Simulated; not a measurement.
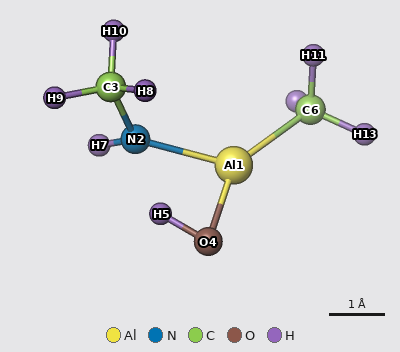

Starting structure of C$_{2}$H$_{8}$AlNO (started from a transition state, displaced along its imaginary mode). Style: ball-and-stick. Shown at a tilt.

The calculation used RKS PBE0-D4/def2-TZVP.

Input file:
```yaml
crystal:
  periodic: [false, false, false]
  atoms:
    - {symbol: Al, position_ang: [0.410162, -0.496290, 0.830723]}
    - {symbol: N, position_ang: [-0.575501, 0.968055, 0.186188]}
    - {symbol: C, position_ang: [-0.309742, 1.621866, -1.071757]}
    - {symbol: O, position_ang: [1.104945, 0.670536, 1.833808]}
    - {symbol: H, position_ang: [0.399609, 1.199229, 1.332387]}
    - {symbol: C, position_ang: [0.317162, -2.347786, 0.259254]}
    - {symbol: H, position_ang: [-1.523989, 1.124177, 0.504210]}
    - {symbol: H, position_ang: [0.769541, 1.612144, -1.270147]}
    - {symbol: H, position_ang: [-0.613598, 2.676011, -1.062283]}
    - {symbol: H, position_ang: [-0.809034, 1.125247, -1.905400]}
    - {symbol: H, position_ang: [0.467989, -2.392128, -0.824631]}
    - {symbol: H, position_ang: [-0.684697, -2.754703, 0.458343]}
    - {symbol: H, position_ang: [1.047153, -3.006557, 0.729206]}
basis:
  gaussian: {orbitals: def2-TZVP}
hamiltonian: {xc: pbe0, dispersion: d4}
relax: {f_tol: 0.005, max_steps: 200}
```

Command:
```bash
dft run in.yaml --threads 8 --pin off --events-out ev --progress --plain --max-ram 19148MiB
```

Where does the relaxation end?

The atom that moves furthest after the best rigid fit is H7 (1.82 Å). By element the largest moves are H 1.82 Å, O 1.05 Å, N 0.87 Å, C 0.54 Å, Al 0.45 Å. Some distances before and after: N2–H5 1.523 → 3.230 Å, Al1–N2 1.879 → 1.773 Å, O4–H5 1.014 → 0.954 Å, Al1–O4 1.688 → 1.701 Å. Among the angles between lasting bonds that change: Al1–O4–H5 77.3° → 125.1°, N2–Al1–O4 83.2° → 120.2°, O4–Al1–C6 148.7° → 118.4°. Among other motions, groups turn about Al1–N2 by about 90°, Al1–C6 by about 60°, N2–C3 by about 20°. Over 42 accepted moves (47 points after the start) the energy falls by 159.3 kJ/mol. Largest force component: 1.2 eV/Å at the start, 0.0036 eV/Å at the end. The line search rejected the trial steps at points 31, 33, 34, 37, 38 of the run, counted from 0. The forces were under the threshold at step 35 (counted from 0), but the run went on from there. The run took 83 s on 8 threads of Oxide Virtual Turin-like, on a shared host.

The structure at the end:

```xyz
13

Al    0.4262   -0.4621    0.3836
N    -0.6782    0.5494   -0.5649
C    -0.6376    1.9709   -0.8229
O     1.7716    0.2338    1.1575
H     2.0048    1.1587    1.1274
C     0.1423   -2.3734    0.5665
H    -1.4693    0.1110   -1.0126
H     0.2267    2.4181   -0.3248
H    -1.5257    2.4939   -0.4468
H    -0.5437    2.2041   -1.8908
H     0.9611   -2.9358    0.1079
H    -0.7893   -2.7031    0.0997
H     0.1110   -2.6656    1.6201
```

The end point in the same view:

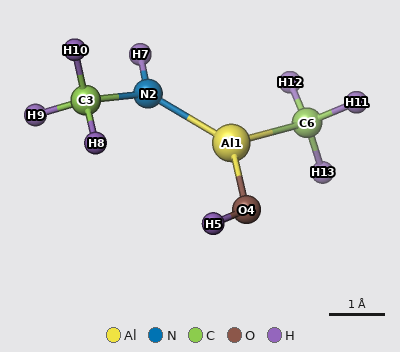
